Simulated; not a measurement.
## Random fluorite-type alloy of CaF2 and CdF2 (96 atoms): cheaper and dearer calculations compared

One fixed geometry of random fluorite-type alloy of CaF2 and CdF2 (96 atoms) is solved on a ladder of settings. A setting counts as converged where the r.m.s. difference of forces stays under 1 % of the r.m.s. force.

Method: Kohn-Sham DFT, PBE, PAW (set soft_2), plane waves.

## Step 1: Set-up

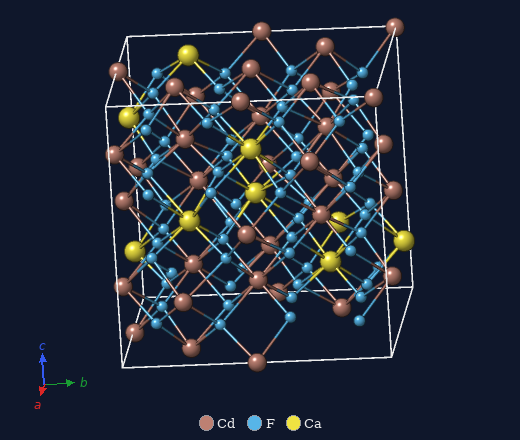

Start, viewed slightly off an axis; cadmium pink, fluorine blue, calcium yellow. Some periodic images of atoms are drawn too.

The cell holds 96 atoms: 24 Cd, 64 F and 8 Ca. Its edges and angles: a = 10.816 Å, b = 10.816 Å, c = 10.816 Å, α = 90.0°, β = 90.0°, γ = 90.0°. It derives from CaF2 (fluorite-type) and CdF2, repeated 2×2×2. Fluorite-type CaF2, 2 x 2 x 2 conventional cells, 24 of 32 Ca sites given to Cd at random (x = 0.750), lattice by Vegard's rule (a = 5.408 Å); every coordinate displaced by a Gaussian of 0.09 Å.

Limits known from the start: The host structure and its lattice constant were typed by rule, without a check against the phase diagram. Only the Γ point is sampled, in a cell whose shortest periodic width is 11 Å.

## Step 2: Plane-wave single point

This run is the reference for what follows, at a cutoff of 420 eV.

Input file input.yaml:

```yaml
crystal:
  lattice:
    - [10.8164, 0.0, 0.0]
    - [0.0, 10.8164, 0.0]
    - [0.0, 0.0, 10.8164]
  atoms:
    - { symbol: Cd, position: [0.99781, 0.99575, 0.99431] }
    - { symbol: F, position: [0.12146, 0.12203, 0.12146] }
    - { symbol: F, position: [0.36886, 0.37628, 0.37203] }
    - { symbol: Cd, position: [0.991, 0.24028, 0.2387] }
    - { symbol: F, position: [0.14029, 0.37776, 0.38032] }
    - { symbol: F, position: [0.36467, 0.1243, 0.14684] }
    - { symbol: Ca, position: [0.25046, 0.00272, 0.24391] }
    - { symbol: F, position: [0.39051, 0.12813, 0.36239] }
    - { symbol: F, position: [0.12029, 0.38626, 0.12994] }
    - { symbol: Ca, position: [0.25603, 0.24724, 0.98734] }
    - { symbol: F, position: [0.36763, 0.3602, 0.12773] }
    - { symbol: F, position: [0.11476, 0.11483, 0.37955] }
    - { symbol: Cd, position: [0.00581, 0.01062, 0.50084] }
    - { symbol: F, position: [0.1319, 0.12792, 0.6275] }
    - { symbol: F, position: [0.36176, 0.36514, 0.88163] }
    - { symbol: Cd, position: [0.00693, 0.24076, 0.76368] }
    - { symbol: F, position: [0.11569, 0.36644, 0.87479] }
    - { symbol: F, position: [0.37134, 0.11469, 0.62486] }
    - { symbol: Ca, position: [0.24949, 0.01211, 0.75579] }
    - { symbol: F, position: [0.37979, 0.11983, 0.87975] }
    - { symbol: F, position: [0.13233, 0.37534, 0.62427] }
    - { symbol: Cd, position: [0.24364, 0.25468, 0.50406] }
    - { symbol: F, position: [0.36786, 0.37836, 0.62572] }
    - { symbol: F, position: [0.12787, 0.11566, 0.8875] }
    - { symbol: Cd, position: [0.99983, 0.50108, 0.99977] }
    - { symbol: F, position: [0.13432, 0.62657, 0.12432] }
    - { symbol: F, position: [0.36595, 0.87569, 0.38028] }
    - { symbol: Ca, position: [0.00977, 0.74145, 0.26116] }
    - { symbol: F, position: [0.12275, 0.87317, 0.35758] }
    - { symbol: F, position: [0.36541, 0.61158, 0.12313] }
    - { symbol: Cd, position: [0.24466, 0.50504, 0.24591] }
    - { symbol: F, position: [0.36748, 0.62881, 0.37721] }
    - { symbol: F, position: [0.12422, 0.8894, 0.11371] }
    - { symbol: Cd, position: [0.25775, 0.75701, 0.99985] }
    - { symbol: F, position: [0.36841, 0.86651, 0.11465] }
    - { symbol: F, position: [0.11481, 0.64805, 0.36892] }
    - { symbol: Cd, position: [0.00285, 0.49249, 0.49121] }
    - { symbol: F, position: [0.13212, 0.62356, 0.61962] }
    - { symbol: F, position: [0.37563, 0.85945, 0.88019] }
    - { symbol: Cd, position: [0.99786, 0.74318, 0.75961] }
    - { symbol: F, position: [0.13084, 0.87738, 0.86085] }
    - { symbol: F, position: [0.38587, 0.63726, 0.61777] }
    - { symbol: Cd, position: [0.24977, 0.50075, 0.74192] }
    - { symbol: F, position: [0.37553, 0.63617, 0.87016] }
    - { symbol: F, position: [0.13798, 0.88342, 0.62395] }
    - { symbol: Cd, position: [0.25379, 0.75576, 0.49458] }
    - { symbol: F, position: [0.37228, 0.88189, 0.63628] }
    - { symbol: F, position: [0.11463, 0.61298, 0.87494] }
    - { symbol: Cd, position: [0.49669, 0.00662, 0.99868] }
    - { symbol: F, position: [0.62034, 0.12589, 0.1276] }
    - { symbol: F, position: [0.87139, 0.39799, 0.36865] }
    - { symbol: Cd, position: [0.49964, 0.24054, 0.25281] }
    - { symbol: F, position: [0.62086, 0.36881, 0.37544] }
    - { symbol: F, position: [0.87636, 0.12554, 0.13099] }
    - { symbol: Cd, position: [0.74385, 0.99807, 0.24207] }
    - { symbol: F, position: [0.86017, 0.12213, 0.37716] }
    - { symbol: F, position: [0.63183, 0.37303, 0.12573] }
    - { symbol: Cd, position: [0.74971, 0.23647, 0.99845] }
    - { symbol: F, position: [0.87485, 0.36171, 0.11662] }
    - { symbol: F, position: [0.6123, 0.12312, 0.36809] }
    - { symbol: Cd, position: [0.49615, 0.9981, 0.50352] }
    - { symbol: F, position: [0.61595, 0.10329, 0.63744] }
    - { symbol: F, position: [0.87812, 0.3611, 0.89021] }
    - { symbol: Cd, position: [0.50778, 0.2395, 0.73407] }
    - { symbol: F, position: [0.63766, 0.36716, 0.87618] }
    - { symbol: F, position: [0.87736, 0.12511, 0.62401] }
    - { symbol: Cd, position: [0.747, 0.99729, 0.74833] }
    - { symbol: F, position: [0.87415, 0.13205, 0.87107] }
    - { symbol: F, position: [0.61036, 0.36488, 0.63059] }
    - { symbol: Ca, position: [0.74846, 0.26029, 0.4844] }
    - { symbol: F, position: [0.88721, 0.35919, 0.62495] }
    - { symbol: F, position: [0.62557, 0.12223, 0.86552] }
    - { symbol: Cd, position: [0.50325, 0.5006, 0.99201] }
    - { symbol: F, position: [0.62597, 0.60867, 0.14395] }
    - { symbol: F, position: [0.86585, 0.86129, 0.37675] }
    - { symbol: Ca, position: [0.50158, 0.74964, 0.24234] }
    - { symbol: F, position: [0.64171, 0.88366, 0.38461] }
    - { symbol: F, position: [0.86687, 0.62231, 0.13269] }
    [... 12 atom lines left out ...]
    - { symbol: Ca, position: [0.7595, 0.50502, 0.75306] }
    - { symbol: F, position: [0.8693, 0.62684, 0.88036] }
    - { symbol: F, position: [0.62566, 0.88564, 0.61242] }
    - { symbol: Cd, position: [0.75458, 0.7508, 0.49057] }
    - { symbol: F, position: [0.87035, 0.87527, 0.62238] }
    - { symbol: F, position: [0.62963, 0.61922, 0.87473] }
kpoints:
  mp_grid: { grid: [1, 1, 1] }
hamiltonian:
  xc: pbe
scf:
  occupations: { method: fermi_dirac, width: 0.05 }
output:
  forces: true
  stress: true
  populations: true
  dos:
    method: { smearing: { sigma: 0.15 } }
    de: 0.1
    projected: { site_lists: { Ca: [Ca], Cd: [Cd], F: [F] } }
  eigenvalues: true
  write_density: true
  write_potential: true
  volumetric_format: npy
  elf: true
```

Launch:

```sh
$ dft run input.yaml --threads 4 --pin off --max-ram 8192MiB --backend cpu --events-out ev --progress --plain --runs-dir out
```

Numbers of over 12 decimals in the logs are rounded to 6 here.

Output:

```text
Engine: dft, aarch64-unknown-linux-gnu
Pseudopotentials: kind: paw
Pseudopotential: Cd, paw, valence charge 20, recommended cutoff 420 eV (normal), Cd.paw
Pseudopotential: F, paw, valence charge 7, recommended cutoff 420 eV (normal), F.paw
Pseudopotential: Ca, paw, valence charge 10, recommended cutoff 420 eV (normal), Ca.paw
[... 5 lines on functional and potentials left out ...]
Crystal: 96 atoms, lattice volume = 1265.459 Å³
Basis set: ecut = 420 eV, 24837 PW (Γ), exchange–correlation on 150×150×150 points (8 copies of the dense FFT grid, shifted against one another)
Bands: 605, of which v1, the nominal top of the filled ones, is band 504 counted from 1 (503 counted from 0)
Symmetry: 1 space group operations
Space group: P1 (ITA 1), of the structure as read, at distance tolerance 1.1e-4 Å
k-points: 1
[... 7 lines on functional and potentials left out ...]
Initial density: superposition of atomic densities (neutral atoms: chi_scale 0, normalization atom), corrected by the library's trained network
Initial wavefunctions: pseudopotential atomic-orbital guess
Functional: x = pbe(κ = 0.804, μ = 0.219515), c = pbe(β = 0.066725)
SCF iter   1: F=—  HF=-264441.154254 eV  |F-HF|=—  |Δ(HF+E_count)|=         —  Δρ=1.45e-3  dr2=2.45e-2  ethr=1.77e-3  ⟨swp⟩=5.0  Hψ=2046  notcnv=0  defer=94
preconditioner: auto → Resta (q_TF=auto, 2.627 Å⁻¹)  ε∞=4.5  [insulator: Δε(μ)=2.822 eV  Ē_g=15.755 eV  σ=0.050 eV  W_gap=1.00  n_scr=388 (ndim 8)  ℏωp=29.5 eV  f_vac=0.136  D(μ)=0.00/eV (n_scr^D=0)  ε∞_Penn≈4.5]
SCF iter   2: F=—  HF=-264441.159932 eV  |F-HF|=—  |Δ(HF+E_count)|=   5.68e-3  Δρ=6.76e-4  dr2=7.05e-3  ethr=2.43e-6  ⟨swp⟩=2.0  Hψ=1096  notcnv=0  defer=94
SCF iter   3: F=—  HF=-264441.161533 eV  |F-HF|=—  |Δ(HF+E_count)|=   1.60e-3  Δρ=3.09e-4  dr2=2.21e-3  ethr=7.00e-7  ⟨swp⟩=2.0  Hψ=706  notcnv=0  defer=94
SCF iter   4: F=—  HF=-264441.161207 eV  |F-HF|=—  |Δ(HF+E_count)|=   3.25e-4  Δρ=9.69e-5  dr2=1.75e-4  ethr=2.19e-7  ⟨swp⟩=2.0  Hψ=899  notcnv=0  defer=94
SCF iter   5: F=—  HF=-264441.161061 eV  |F-HF|=—  |Δ(HF+E_count)|=   1.46e-4  Δρ=6.01e-5  dr2=3.20e-5  ethr=1.74e-8  ⟨swp⟩=2.0  Hψ=903  notcnv=0  defer=94
SCF iter   6: F=—  HF=-264441.157004 eV  |F-HF|=—  |Δ(HF+E_count)|=   4.06e-3  Δρ=2.47e-5  dr2=5.94e-6  ethr=3.17e-9  ⟨swp⟩=2.0  Hψ=920  notcnv=0  defer=94
SCF iter   7: F=—  HF=-264441.157007 eV  |F-HF|=—  |Δ(HF+E_count)|=   2.57e-6  Δρ=8.61e-6  dr2=8.03e-7  ethr=5.89e-10  ⟨swp⟩=2.0  Hψ=903  notcnv=0  defer=94
SCF iter   8: F=—  HF=-264441.157008 eV  |F-HF|=—  |Δ(HF+E_count)|=   9.93e-7  Δρ=4.31e-6  dr2=1.71e-7  ethr=7.96e-11  ⟨swp⟩=2.0  Hψ=990  notcnv=0  defer=94
SCF iter   9: F=-264441.157008 eV  HF=-264441.157008 eV  |F-HF|=4.66e-9  |Δ(HF+E_count)|=   7.43e-8  Δρ=1.96e-6  dr2=3.18e-8  ethr=9.92e-12  ⟨swp⟩=15.0  Hψ=4377  notcnv=0
SCF 1 converged in 9 iterations: F = -264441.157008 eV  dr2 = 3.18e-8
  greatest PAW one-centre occupation: 1.001 electrons in one spin orbital (limit 2), on the Cd atom at site 78 (counted from 0), in its partial waves of l = 1
SCF converged after 9 iterations
Free energy (F): -264441.157008 eV
Harris-Foulkes:  -264441.157008 eV  (|F-HF|=4.66e-9)
Internal energy: -264441.157008 eV  (E = F + TS)
E sigma→0 (E₀):  -264441.157008 eV
Fermi energy:    7.899505 eV
--- Per-component energies (eV) ---
  E_band       = -13221.646400
  E_kinetic    = 27635.605642
  E_local      = -122244.381719  (includes V_loc(G=0)·N_el)
  E_nonlocal   = 6108.766062
  E_hartree    = 53182.353774
  E_xc         = -10446.911807
  E_vxc        = -13234.482552  (∫ρ·V_xc dr)
  E_paw        = -117791.852553  (= ΣΔE_a)
  E_vpaw       = -17851.981405  (= ΣTr[D̂ρ^β])
  E_aug_tail   = 0.132194  (compensation charges beyond the density's cutoff)
  E_ewald      = -100884.868601
  E_smearing   = -0.000000  (= −TS)
  E_closure    = 0.000000  (closes the sum)
  Σ components = -264441.157008   (vs F -264441.157008, Δ=0.00e0)
--- Forces (eV/Å), atoms counted from 1 ---
  atom   1  Cd    -0.06532848    -0.03517032     0.29603016
  atom   2  F      0.05319429     0.61421087     0.23387522
  atom   3  F      0.47893960     0.04950293     0.52849308
  atom   4  Cd     0.96896130     0.92182233     0.69224584
  atom   5  F     -1.11830389     0.03858479    -0.34798740
  atom   6  F      0.59774223    -0.11709333    -2.26842030
  atom   7  Ca    -0.87016353    -0.59204370     0.81826574
  atom   8  F     -1.90020523    -1.00375085     2.00699411
  atom   9  F     -0.19065678    -0.63825395    -0.16568768
  atom  10  Ca    -1.06336496    -0.07481638     2.16747596
  atom  11  F      0.46139040     0.41362639    -0.35510953
  atom  12  F      0.76584820     1.09690695    -0.79305609
  atom  13  Cd    -1.11940394    -1.62461552     0.55857472
  atom  14  F     -0.20031004     0.28847659     0.32993933
[...]
atom  95  F      0.54652715     0.09681362     0.67922994
  atom  96  F     -0.41036261     0.24146983    -0.03245443
  max |Σ_I F_I| component: 8.04e-5 eV/Å
--- Stress (GPa, compression-positive) ---
        7.949625       0.310038      -0.207989
        0.310038       7.885686      -0.672857
       -0.207989      -0.672857       7.602833
  P = ⅓ Tr σ = 7.8127 GPa (78.127 kbar)
--- Band table (eV) ---
  k-point 0: bands = ["-93.4449", "-93.2786", "-93.2249", "-93.0644", [... 589 levels ...], "17.3609", "17.4174", "17.4903", "17.5629", "17.6626", "17.7365", "17.7457", "17.7788", "17.8585", "17.8855", "17.8915", "17.9696"]
--- Löwdin populations: 96 sites ---
  site symbol       q [e]
     0     Cd     18.4451
     1      F      7.7367
     2      F      7.7239
[...]
95      F      7.7173
  spilling = 0.004944 (of n_electrons = 1008.000000)
```

The job ended after 36 s (4 threads of Arm Neoverse V2, shared host; peak memory 2.1 GiB).

In the SCF lines HF is the Harris–Foulkes energy and dr2 the Hartree energy of the density residual, in eV; the loop may stop once dr2 is under the threshold and the program's other checks hold. Hψ counts applications of the Hamiltonian.

Read from the output:

| Quantity | Value |
| --- | --- |
| free energy | -264441.1570 eV |
| free energy per atom | -2754.5954 eV/atom |
| SCF cycles | 9 |
| pressure | 7.813 GPa |
| r.m.s. force component | 0.8569 eV/Å |
| longest force | 4.401 eV/Å |
| Fermi energy | 7.9 eV |
| gap (highest filled to lowest empty level) | 2.733 eV |
| spilling of the projection | 0.004944 |

The r.m.s. force component of 0.86 eV/Å and the pressure of 7.8 GPa set the scale for the differences below.

## Step 3: Cutoff 600 eV

The basis is enlarged, to see how much basis error the reference still holds. It goes from 420 to 600 eV.

input.yaml, the sections that differ from step 2:

```yaml
output:
  forces: true
  stress: true
  populations: true
  dos:
    method: { smearing: { sigma: 0.1 } }
    de: 0.1
    projected: { site_lists: { Ca: [Ca], Cd: [Cd], F: [F] } }
  eigenvalues: true
basis:
  ecutwfc: "600 eV"
# crystal, kpoints, hamiltonian, scf: as in step 2
```

Output:

```text
[...]
Crystal: 96 atoms, lattice volume = 1265.459 Å³
Basis set: ecut = 600 eV, 42211 PW (Γ), exchange–correlation on 180×180×180 points (8 copies of the dense FFT grid, shifted against one another)
Bands: 605, of which v1, the nominal top of the filled ones, is band 504 counted from 1 (503 counted from 0)
Symmetry: 1 space group operations
[...]
k-points: 1
[...]
SCF iter   1: F=—  HF=-264441.556590 eV  |F-HF|=—  |Δ(HF+E_count)|=         —  Δρ=1.82e-3  dr2=2.74e-2  ethr=1.77e-3  ⟨swp⟩=6.0  Hψ=2233  notcnv=0  defer=66
[...]
SCF iter   8: F=—  HF=-264441.563235 eV  |F-HF|=—  |Δ(HF+E_count)|=   9.59e-7  Δρ=4.04e-6  dr2=1.58e-7  ethr=6.95e-11  ⟨swp⟩=2.0  Hψ=990  notcnv=0  defer=87
SCF iter   9: F=-264441.563235 eV  HF=-264441.563235 eV  |F-HF|=1.75e-10  |Δ(HF+E_count)|=   8.14e-8  Δρ=1.87e-6  dr2=3.05e-8  ethr=9.92e-12  ⟨swp⟩=12.0  Hψ=2705  notcnv=0
SCF 1 converged in 9 iterations: F = -264441.563235 eV  dr2 = 3.05e-8
[...]
SCF converged after 9 iterations
Free energy (F): -264441.563235 eV
[...]
Internal energy: -264441.563235 eV  (E = F + TS)
E sigma→0 (E₀):  -264441.563235 eV
Fermi energy:    7.899420 eV
[...]
Σ components = -264441.563235   (vs F -264441.563235, Δ=0.00e0)
--- Forces (eV/Å), atoms counted from 1 ---
  atom   1  Cd    -0.06560695    -0.03412865     0.29575272
  atom   2  F      0.05313025     0.61392652     0.23380355
  atom   3  F      0.47991065     0.04912228     0.52811806
  atom   4  Cd     0.96895569     0.92139396     0.69298613
[...]
atom  96  F     -0.41064097     0.24123428    -0.03313696
  max |Σ_I F_I| component: 2.77e-5 eV/Å
--- Stress (GPa, compression-positive) ---
        7.943494       0.310318      -0.208021
        0.310318       7.880966      -0.673237
       -0.208021      -0.673237       7.597011
  P = ⅓ Tr σ = 7.8072 GPa (78.072 kbar)
--- Band table (eV) ---
[...]
--- Löwdin populations: 96 sites ---
  site symbol       q [e]
     0     Cd     18.4452
     1      F      7.7361
     2      F      7.7233
[...]
95      F      7.7167
  spilling = 0.004977 (of n_electrons = 1008.000000)
```

The job ended after 52 s (4 threads; peak memory 3.4 GiB).

Forces differ from the reference by 0.60 meV/Å r.m.s., 0.070 % of their size, well within a tolerance of 1 %; the energy by -4.2 meV/atom. It took 52 s and 9 cycles; the reference's time can't be set against it, since the two runs asked for unlike analyses.

## Step 4: R2SCAN+rVV10 (500 eV)

The model changes to r2SCAN+rVV10: the semilocal functional is swapped along with the treatment of dispersion, so the differences belong to both. Besides, the cutoff goes from 420 to 500 eV.

This step: Kohn-Sham DFT, r2SCAN+rVV10, PAW (set soft_2), plane waves.

Changes to input.yaml since step 3:

```diff
@@ -10,3 +10,4 @@
 hamiltonian:
-  xc: pbe
+  xc: r2scan
+  dispersion: rvv10
 scf:
@@ -22,3 +23 @@
   eigenvalues: true
-basis:
-  ecutwfc: "600 eV"
```

Output:

```text
[...]
Crystal: 96 atoms, lattice volume = 1265.459 Å³
Basis set: ecut = 500 eV, 31967 PW (Γ), exchange–correlation on 360×360×360 points (64 copies of the dense FFT grid, shifted against one another)
Bands: 605, of which v1, the nominal top of the filled ones, is band 504 counted from 1 (503 counted from 0)
Symmetry: 1 space group operations
[...]
k-points: 1
[... 4 lines on functional and potentials left out ...]
rVV10 density: all electrons in the spheres
[...]
SCF iter   1: F=—  HF=-264848.459067 eV  |F-HF|=—  |Δ(HF+E_count)|=         —  Δρ=9.21e-3  dr2=8.56e-1  dr2_τ=2.38e0  ethr=1.77e-3  ⟨swp⟩=5.0  Hψ=2047  notcnv=0  defer=94
[...]
SCF iter   8: F=—  HF=-264849.886450 eV  |F-HF|=—  |Δ(HF+E_count)|=   6.10e-8  Δρ=4.56e-6  dr2=2.25e-7  dr2_τ=1.99e-8  ethr=1.72e-10  ⟨swp⟩=2.0  Hψ=920  notcnv=0  defer=96
SCF iter   9: F=-264849.886450 eV  HF=-264849.886450 eV  |F-HF|=3.06e-8  |Δ(HF+E_count)|=   1.20e-8  Δρ=2.68e-6  dr2=5.37e-8  dr2_τ=6.07e-9  ethr=9.92e-12  ⟨swp⟩=11.0  Hψ=2867  notcnv=0
SCF 1 converged in 9 iterations: F = -264849.886450 eV  dr2 = 5.37e-8
[...]
SCF converged after 9 iterations
Free energy (F): -264849.886450 eV
[...]
Internal energy: -264849.886450 eV  (E = F + TS)
E sigma→0 (E₀):  -264849.886450 eV
Fermi energy:    7.645950 eV
[...]
Σ components = -264849.886450   (vs F -264849.886450, Δ=0.00e0)
--- Forces (eV/Å), atoms counted from 1 ---
  atom   1  Cd    -0.02379647    -0.04999890     0.33032243
  atom   2  F     -0.04418150     0.62022516     0.22842417
  atom   3  F      0.44314808    -0.00028598     0.51483333
  atom   4  Cd     0.96215029     0.90744797     0.62835003
[...]
atom  96  F     -0.44793095     0.28555877     0.05654565
  max |Σ_I F_I| component: 3.26e-4 eV/Å
--- Stress (GPa, compression-positive) ---
        1.853160       0.308055      -0.209435
        0.308055       1.777126      -0.680758
       -0.209435      -0.680758       1.491666
  P = ⅓ Tr σ = 1.7073 GPa (17.073 kbar)
--- Band table (eV) ---
[...]
--- Löwdin populations: 96 sites ---
  site symbol       q [e]
     0     Cd     18.4061
     1      F      7.7556
     2      F      7.7454
[...]
95      F      7.7386
  spilling = 0.004639 (of n_electrons = 1008.000000)
```

The job ended after 2.2 min (4 threads; peak memory 5 GiB; 8.5 min of CPU time).

Keys that differ from the reference: hamiltonian.dispersion = "rvv10" and hamiltonian.xc = "r2scan".

Forces differ from the reference by 44 meV/Å r.m.s., 5.2 % of their size; the pressure by -6.1 GPa and the gap by +0.54 eV. It took 2.2 min and 9 cycles; the reference's time can't be set against it, since the two runs asked for unlike analyses.

(Continued in part 2 of 3.)

[Logs are printed without paths, hosts, clocks, repeated set-up lines and the standing remarks that a program may print on its own settings, such as how far it seeks lower states.]

[Hosts, paths, dates, database ids (printed as entryN), source tags and the programs' standing remarks are cut or masked in the printed files.]
